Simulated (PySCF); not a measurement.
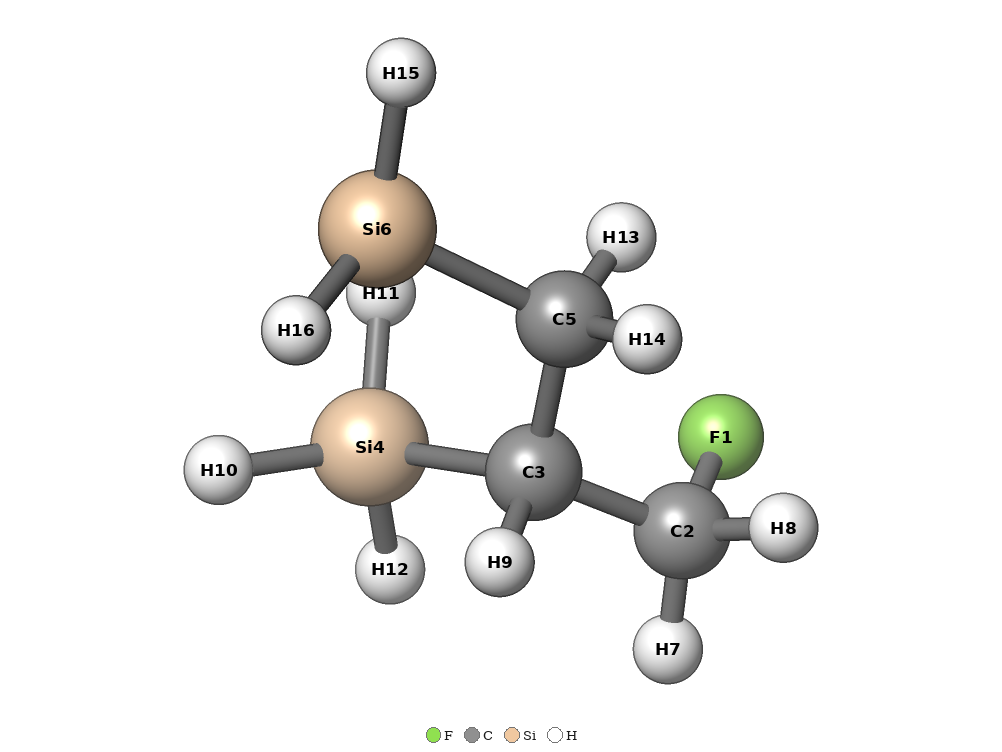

Charge 0, doublet. The computed structure is the end point of a GFN2-xTB optimisation. No frequency run is at hand to confirm it as a minimum. Level of theory: UKS B3LYP, pcH-1 on C F H Si, non-relativistic (PySCF 2.14.0). Fermi-contact and spin-dipolar terms alone, no spin-orbit part.

Which nucleus has the largest dipolar (anisotropic) hyperfine coupling?

Answer. 29Si at Si6: principal values −175.6, 87.7, 87.9 MHz.

List the isotropic and dipolar parts for the nuclei with the largest dipolar parts, one of each equivalent set.

```
atom  isotope  a_iso (MHz)  dipolar part (MHz)
 Si6     29Si       −443.0  −175.6, 87.7, 87.9
 H16       1H         31.8     −10.0, 1.1, 8.9
 H15       1H         28.3      −9.9, 1.1, 8.8
  C5      13C         12.9     −4.0, −3.8, 7.8
 H13       1H          1.7     −4.1, −2.3, 6.4
 H10       1H         20.8     −3.6, −2.0, 5.6
 H11       1H         10.0     −3.1, −1.9, 5.0
 H14       1H         59.5      −4.4, 0.8, 3.6
```

The geometry is semi-empirical. Around Si such bond lengths and angles can be off by a tenth of an ångström or more and by several degrees, and values that hang on the shape move with them.

Cost: the PySCF run behind this (16 atoms in its input) took 84 s on one thread of Arm Neoverse V1, with a peak memory of 0.96 GiB. The host was shared with other jobs, which can slow a run.
